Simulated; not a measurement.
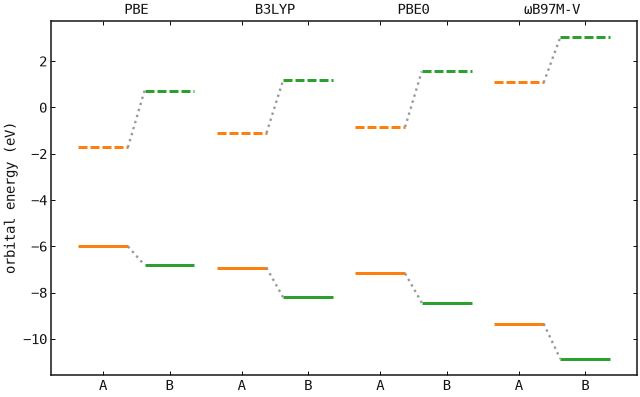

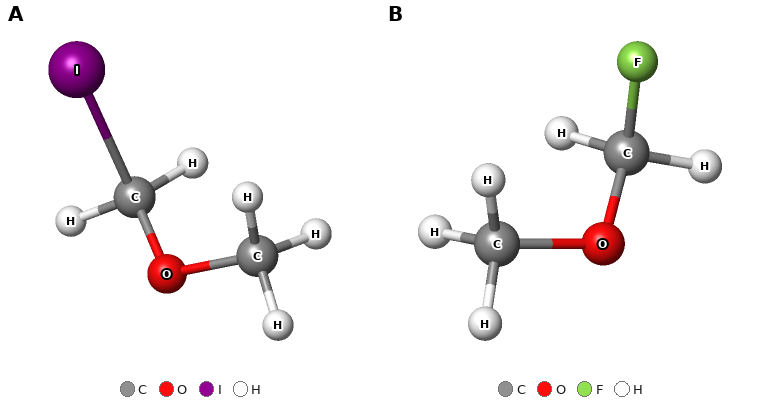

One change: A, C₂H₅IO (SMILES COCI), becomes B, C₂H₅FO (SMILES COCF). I on C is replaced by F. HOMO (solid) and LUMO (dashed) computed in def2-TZVPP at PBE0-D4/def2-TZVP geometries, both minima by their frequencies, gas phase. Empty levels above zero depend strongly on the basis.

> What does the change do to HOMO and LUMO?

PBE: the HOMO falls by 0.81 eV, the LUMO rises by 2.45 eV, and the separation goes from 4.28 to 7.54 eV. B3LYP: the HOMO falls by 1.28 eV, the LUMO rises by 2.29 eV, and the separation goes from 5.83 to 9.40 eV. PBE0: the HOMO falls by 1.27 eV, the LUMO rises by 2.40 eV, and the separation goes from 6.33 to 10.00 eV. ωB97M-V: the HOMO falls by 1.52 eV, the LUMO rises by 1.96 eV, and the separation goes from 10.43 to 13.91 eV.

> Do the functionals agree on the effect?

They agree on the direction for both levels; the HOMO shift lies between −1.52 and −0.81 eV and the LUMO shift between 1.96 and 2.45 eV, while the separations themselves differ by up to 6.4 eV between functionals.

Caveats: core potentials past krypton; spin-orbit coupling is left out, and with I it can shift these values; one conformer of each flexible molecule.
